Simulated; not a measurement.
# Bond angles in amorphous 75Al₂O₃–25Ga₂O₃ (mol %)

Amorphous 75Al₂O₃–25Ga₂O₃ (mol %) at 3.39 g/cm³. 80 atoms were held at 3000 K for 0.7 ps with the machine-learned potential MACE-MP-0b2 and cooled to 300 K within 2.7 ps, which gives the atoms little time to settle. After that cell and atoms were relaxed with PBE, which took the density from 3.56 to 3.39 g/cm³.

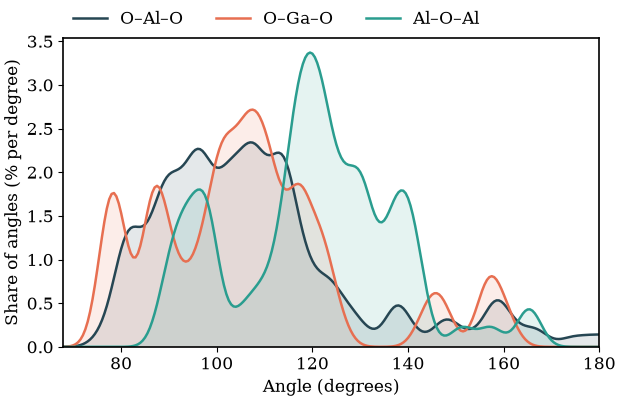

The O–Al–O angles average 108.2° with a standard deviation of 21.2°; 15 of the 24 Al atoms have four neighbours and 9 five, counted to 2.3 Å. The O–Ga–O angles average 106.9° with a standard deviation of 20.8°; 4 of the 8 Ga atoms have four neighbours and 4 five, counted to 2.3 Å. The Al–O–Al angles average 120.5° with a standard deviation of 17.4°. The curves are smoothed by 2.5°.

Unless a measurement is named, the values are calculated.

The run (cell relaxation, PBE, Al3GaO6, 80 atoms, k-mesh 1×1×1, cutoff 420 eV) took 3.5 min on 4 threads of Arm Neoverse V1, shared host.
